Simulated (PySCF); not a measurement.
## GW calculation, with input and output: C2H2O

The run: GW calculation of C2H2O, multiplicity 3. Method and program: G0W0 (BLYP)/def2-TZVPPD, UKS (PySCF 2.14.0).

The geometry comes from this level: GFN2-xTB.

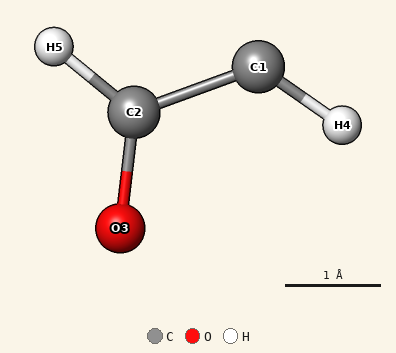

**Figure 1.** The input geometry (ball-and-stick view, seen at a tilt; atoms are numbered from 1 in the order of the input). Bond lengths as drawn: C–C 1.39 Å, C–H 1.08 to 1.09 Å and C–O 1.23 Å.

### Input (calc.py)
```python
from pyscf import gto, dft
from pyscf.gw.ugw_ac import UGWAC

mol = gto.Mole()
mol.atom = [
    ('C', (-0.278480, -0.846830, 0.351420)),
    ('C', (0.359550, 0.352180, 0.034740)),
    ('O', (-0.176840, 1.055050, -0.824630)),
    ('H', (-1.192930, -1.196650, -0.097920)),
    ('H', (1.288690, 0.636240, 0.536390)),
]
mol.max_memory = 1860
mol.spin = 2
mol.basis = 'def2-tzvppd'
mol.verbose = 3
mol.build()

myscf = dft.UKS(mol, xc='blyp')
myscf.grids.level = 4
myscf.conv_tol = 1e-10
myscf.kernel()
if not myscf.converged:
    myscf = myscf.newton().run(myscf.mo_coeff, myscf.mo_occ)

etot = myscf.e_tot
print('E = %.10f Eh' % etot)

nocc = mol.nelec[0]
orbs = list(range(max(0, nocc - 2), min(mol.nao, nocc + 2)))
mygw = UGWAC(myscf)
mygw.orbs = orbs
mygw.kernel()
for s in range(2):
    print('spin', s)
    for p in orbs:
        print('%4d %12.4f %12.4f' % (p + 1, myscf.mo_energy[s][p] * 27.211386, mygw.mo_energy[s][p] * 27.211386))
```

Run on 1 thread of Arm Neoverse V1, 24 GiB of memory available, shared host.

Run as:
```bash
OMP_NUM_THREADS=1 python calc.py
```

### Log
```
WARN: HOMO -0.227332184934128 >= LUMO -0.245407153216197

WARN: HOMO -0.0321648405104433 >= LUMO -0.126459108456343

converged SCF energy = -152.517317897401  <S^2> = 2.010515  2S+1 = 3.0070018
E = -152.5173178974 Eh

WARN: GW QP energies may not be sorted from min to max

spin 0
  11      -6.5532      -9.8094
  12      -6.2163      -9.2282
  13      -1.3546       1.6914
  14       0.1055       1.6707
spin 1
  11      -4.8070      -1.7159
  12      -4.2160      -1.6653
  13      -0.5540       1.4430
  14       0.1608       1.7959
```

### Summary

| quantity | value |
| --- | --- |
| outcome | converged |
| total energy | −152.517318 hartree |
| basis functions | 148 |
| ⟨S²⟩ | 2.011 |
| dipole moment | 1.51 D |
| wall time | 46 s |
| peak memory | 1.2 GiB |
